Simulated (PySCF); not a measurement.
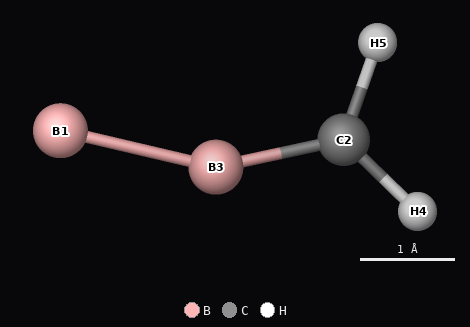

*The structure as given in the input (ball-and-stick view, seen on its broad side; atoms are numbered from 1 in the order of the input).*

CH2B2: geometry relaxation

CH2B2, computed with RKS PBE0-D4/def2-TZVP, density fitting (PySCF 2.14.0).

## The program's output
```
relax step 1: E = -2413.159902 eV, largest force component 0.7075 eV/A
relax step 2: E = -2413.022275 eV, largest force component 2.1302 eV/A
relax step 3: E = -2413.166372 eV, largest force component 1.2264 eV/A
relax step 4: E = -2413.169288 eV, largest force component 1.2254 eV/A
relax step 5: E = -2413.204962 eV, largest force component 0.0798 eV/A
relax step 6: E = -2413.208093 eV, largest force component 0.0829 eV/A
relax step 7: E = -2413.214572 eV, largest force component 0.2109 eV/A
relax step 8: E = -2413.214405 eV, largest force component 0.5346 eV/A
relax step 9: E = -2413.216762 eV, largest force component 0.0686 eV/A
relax step 10: E = -2413.218082 eV, largest force component 0.0660 eV/A
relax step 11: E = -2413.218507 eV, largest force component 0.0431 eV/A
relax step 12: E = -2413.218778 eV, largest force component 0.0380 eV/A
relax step 13: E = -2413.218850 eV, largest force component 0.0027 eV/A
```

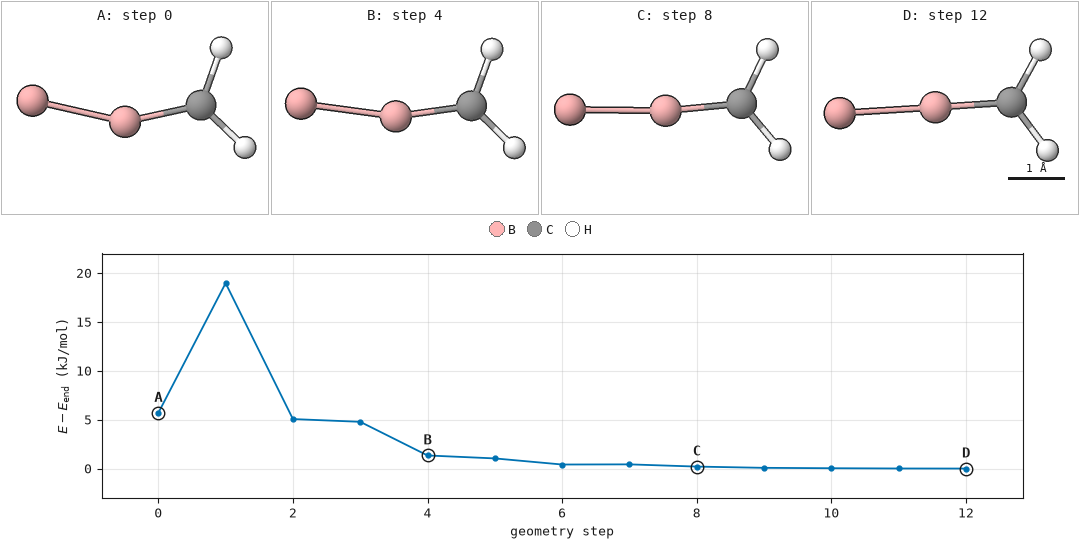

*Frames of the relaxation (ball-and-stick view, seen on its broad side) above the curves, on which the letters mark them (the first geometry is step 0 here and step 1 in the log).*

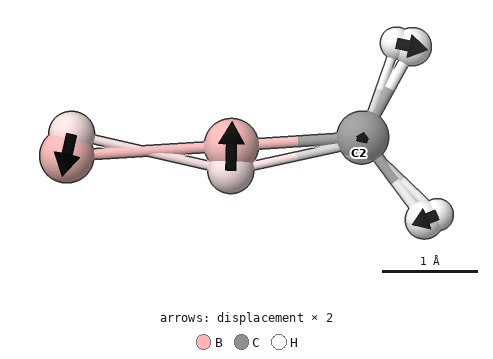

*Start (faint) and end (solid) with the displacements as black arrows, magnified 2 times (ball-and-stick view, seen on its broad side). The two geometries are laid on each other by the best rigid fit.*

The atom that moves furthest after the best rigid fit is B3 (0.26 Å). By element the largest moves are B 0.26 Å, H 0.17 Å, C 0.06 Å. Distances before and after: C2–B3 1.412 → 1.387 Å, B1–B3 1.720 → 1.739 Å, C2–H5 1.106 → 1.087 Å, C2–H4 1.104 → 1.087 Å. Among the angles that change: B1–B3–C2 154.8° → 179.7°. The energy falls by 5.69 kJ/mol in 12 geometry steps. Largest force component: 0.71 eV/Å at the start, 0.0027 eV/Å at the end. (Atoms are counted from 1 in the order of the input.)

```
Total energy -2413.218850 eV, <S^2> 0.0000
```

## Trajectory as extended XYZ (Å, eV, eV/Å), 13 frames, from step=1 to step=13
```
5
Properties=species:S:1:pos:R:3:forces:R:3 step=1 energy=-2413.15990
B    -0.1804   -0.9475    2.2812   -0.0760  -0.0708  -0.0515
C     0.0526    0.2342   -0.5292   -0.1925  -0.2826   0.1876
B    -0.2782   -0.5197    0.6185    0.4263   0.7075  -0.6666
H    -0.3837    0.0560   -1.5272    0.2297   0.1007   0.5043
H     0.7833    1.0633   -0.4912   -0.3875  -0.4548   0.0261
5
Properties=species:S:1:pos:R:3:forces:R:3 step=2 energy=-2413.02227
B    -0.2067   -1.0207    2.4130   -0.0901   0.4357  -1.6592
C     0.0388    0.2333   -0.5753    0.0555   0.1890  -0.3844
B    -0.2259   -0.4504    0.5906    0.0716  -0.6101   2.1302
H    -0.3748    0.0775   -1.5616   -0.0664  -0.0478  -0.0884
H     0.7621    1.0465   -0.5148    0.0294   0.0332   0.0019
5
Properties=species:S:1:pos:R:3:forces:R:3 step=3 energy=-2413.16637
B    -0.1962   -0.9792    2.3226   -0.0556   0.1519  -0.6642
C     0.0355    0.2234   -0.5569   -0.0192  -0.0421   0.0617
B    -0.2120   -0.4436    0.6188   -0.0367  -0.4409   1.2264
H    -0.3804    0.0586   -1.5234   -0.3032  -0.1465  -0.6237
H     0.7467    1.0269   -0.5094    0.4147   0.4776  -0.0003
5
Properties=species:S:1:pos:R:3:forces:R:3 step=4 energy=-2413.16929
B    -0.1702   -0.9340    2.2757   -0.0005  -0.2351   0.7212
C     0.0363    0.2171   -0.5344    0.0441   0.0734  -0.0697
B    -0.2141   -0.4609    0.6652    0.1003   0.5138  -1.2254
H    -0.4210    0.0103   -1.5178    0.2415   0.0880   0.5848
H     0.7625    1.0539   -0.5373   -0.3854  -0.4400  -0.0110
5
Properties=species:S:1:pos:R:3:forces:R:3 step=5 energy=-2413.20496
B    -0.1908   -0.9665    2.3021   -0.0361  -0.0157  -0.0798
C     0.0389    0.2240   -0.5462   -0.0003  -0.0035   0.0097
B    -0.2037   -0.4432    0.6466    0.0543   0.0434   0.0588
H    -0.4065    0.0260   -1.5160   -0.0051  -0.0186   0.0392
H     0.7558    1.0463   -0.5357   -0.0128  -0.0056  -0.0279
5
Properties=species:S:1:pos:R:3:forces:R:3 step=6 energy=-2413.20809
B    -0.2042   -0.9803    2.2966   -0.0296  -0.0264  -0.0236
C     0.0438    0.2288   -0.5438    0.0100   0.0108   0.0024
B    -0.1912   -0.4306    0.6525    0.0272   0.0044   0.0829
H    -0.4109    0.0173   -1.5042   -0.0357  -0.0299  -0.0345
H     0.7564    1.0520   -0.5513    0.0281   0.0412  -0.0272
5
Properties=species:S:1:pos:R:3:forces:R:3 step=7 energy=-2413.21457
B    -0.2056   -0.9907    2.3221   -0.0088   0.0006  -0.0332
C     0.0508    0.2375   -0.5445    0.0187   0.0168   0.0142
B    -0.1139   -0.3584    0.7035    0.0464   0.1222  -0.2109
H    -0.4776   -0.0774   -1.4486    0.1146   0.0657   0.2039
H     0.7399    1.0780   -0.6871   -0.1708  -0.2053   0.0260
5
Properties=species:S:1:pos:R:3:forces:R:3 step=8 energy=-2413.21441
B    -0.3153   -1.0990    2.2670    0.0190   0.1020  -0.2460
C     0.0828    0.2688   -0.5277    0.0225   0.1047  -0.2423
B    -0.1270   -0.3656    0.6801   -0.0570  -0.2397   0.5346
H    -0.4225   -0.0140   -1.4464   -0.0146  -0.0057  -0.0342
H     0.7757    1.0994   -0.6293    0.0301   0.0386  -0.0121
5
Properties=species:S:1:pos:R:3:forces:R:3 step=9 energy=-2413.21676
B    -0.2598   -1.0399    2.2830   -0.0135  -0.0246   0.0279
C     0.0650    0.2509   -0.5357   -0.0130  -0.0288   0.0427
B    -0.1335   -0.3747    0.6852    0.0105   0.0106   0.0043
H    -0.4369   -0.0278   -1.4556   -0.0381  -0.0258  -0.0556
H     0.7588    1.0808   -0.6324    0.0541   0.0686  -0.0194
5
Properties=species:S:1:pos:R:3:forces:R:3 step=10 energy=-2413.21808
B    -0.2634   -1.0462    2.2892   -0.0048   0.0006  -0.0184
C     0.0683    0.2545   -0.5351    0.0044   0.0074  -0.0074
B    -0.1087   -0.3514    0.7015    0.0188   0.0371  -0.0481
H    -0.4572   -0.0569   -1.4369    0.0354   0.0194   0.0660
H     0.7547    1.0899   -0.6757   -0.0538  -0.0645   0.0079
5
Properties=species:S:1:pos:R:3:forces:R:3 step=11 energy=-2413.21851
B    -0.2818   -1.0641    2.2799    0.0003   0.0143  -0.0431
C     0.0738    0.2599   -0.5326   -0.0006   0.0021  -0.0087
B    -0.1041   -0.3467    0.7023    0.0054  -0.0013   0.0234
H    -0.4520   -0.0534   -1.4321    0.0138   0.0070   0.0272
H     0.7579    1.0946   -0.6753   -0.0188  -0.0221   0.0012
5
Properties=species:S:1:pos:R:3:forces:R:3 step=12 energy=-2413.21878
B    -0.2956   -1.0770    2.2708    0.0018   0.0115  -0.0291
C     0.0784    0.2642   -0.5300   -0.0013   0.0035  -0.0154
B    -0.0956   -0.3383    0.7067   -0.0017  -0.0142   0.0380
H    -0.4523   -0.0567   -1.4234    0.0027   0.0010   0.0064
H     0.7593    1.0984   -0.6834   -0.0015  -0.0018   0.0000
5
Properties=species:S:1:pos:R:3:forces:R:3 step=13 energy=-2413.21885
B    -0.2981   -1.0787    2.2678   -0.0001   0.0007  -0.0027
C     0.0795    0.2651   -0.5295   -0.0013  -0.0023   0.0022
B    -0.0902   -0.3333    0.7101    0.0005   0.0002   0.0011
H    -0.4547   -0.0612   -1.4186   -0.0008  -0.0009  -0.0002
H     0.7583    1.0992   -0.6901    0.0018   0.0022  -0.0003
```

The run was set up as follows.

## Input
```python
import json, numpy as np
from pyscf import gto, scf, dft, mp, cc
EV, BOHR = 27.211386245988, 0.529177210903
mol = gto.M(atom="""
B -0.180398 -0.947548 2.281222
C 0.052566 0.234151 -0.529175
B -0.278247 -0.519703 0.618461
H -0.383728 0.056020 -1.527232
H 0.783323 1.063335 -0.491176
""", basis="def2-tzvp", charge=0, spin=0, max_memory=4335, verbose=0)
def mean_field(mol, dm=None):
    mf = dft.RKS(mol, xc="pbe0").density_fit()
    mf.conv_tol = 1e-9; mf.grids.level = 4
    mf.kernel(dm0=dm)
    if not mf.converged: mf = mf.newton().run(mf.mo_coeff, mf.mo_occ)
    assert mf.converged
    return mf
def d4(mol):
    from pyscf.dispersion.dftd4 import DFTD4Dispersion
    real = gto.M(atom=[(mol.atom_pure_symbol(i), mol.atom_coord(i)) for i in range(5)], unit='B', charge=mol.charge, spin=None, basis='def2-svp', verbose=0)
    r = DFTD4Dispersion(real, xc="pbe0", atm=True).get_dispersion(grad=True); return r["energy"], r["gradient"]
def energy_and_gradient(mol, dm=None):
    mf = mean_field(mol, dm); e, g = d4(mol)
    return mf, (mf.e_tot + e) * EV, (mf.nuc_grad_method().kernel()[:5] + g) * EV / BOHR
out = {}
# rational-function steps on a BFGS-updated Hessian; the first Hessian (eV/A^2) comes from GFN2-xTB
H = np.load("h0.npy"); x = mol.atom_coords(unit="A").ravel(); dm = old = None; trust = 0.2; steps = []
for it in range(90):
    mol.set_geom_(x.reshape(-1, 3), unit="A"); mf, e, g = energy_and_gradient(mol, dm); g = g.ravel(); dm = mf.make_rdm1()
    print(f"relax step {it + 1}: E = {e:.6f} eV, largest force component {abs(g).max():.4f} eV/A", flush=True); steps.append([e, x.reshape(-1, 3).tolist(), (-g).reshape(-1, 3).tolist()])
    if abs(g).max() < 0.008: out['converged'] = True; break
    if old is not None:
        s, z = x - old[0], g - old[1]
        if s @ z > 1e-8: H = H + np.outer(z, z) / (s @ z) - np.outer(H @ s, H @ s) / (s @ H @ s)
        trust = max(0.03, trust / 2) if e > old[2] + 1e-4 else min(0.35, trust * 1.3)
    w, V = np.linalg.eigh(H); w = np.maximum(abs(w), 0.08); f = V.T @ g; M = np.diag(np.append(w, 0.0)); M[-1, :-1] = M[:-1, -1] = f
    dx = V @ (-f / (w - np.linalg.eigvalsh(M)[0])); big = np.linalg.norm(dx.reshape(-1, 3), axis=1).max(); dx *= min(1, trust / big)
    old = (x, g, e); x = x + dx
out.update(energy=e, forces=steps[-1][2], positions=steps[-1][1], steps=steps)
out['s2'] = mf.spin_square()[0]; out['nelec'] = mol.nelec
print(f"Total energy {out['energy']:.6f} eV, <S^2> {out['s2']:.4f}")
json.dump(out, open("out.json", "w"), default=float)
```

Run as:
```bash
OMP_NUM_THREADS=2 python run.py
```

## Results in brief

```tsv
quantity	value
outcome	converged
total energy	−2413.2189 eV
largest force (length of the vector) at the end	0.003 eV/Å
hardware	2 threads of Intel Xeon, 31 GiB of memory available, shared host
wall time	45 s (CPU time 84 s)
peak memory	1 GiB
```
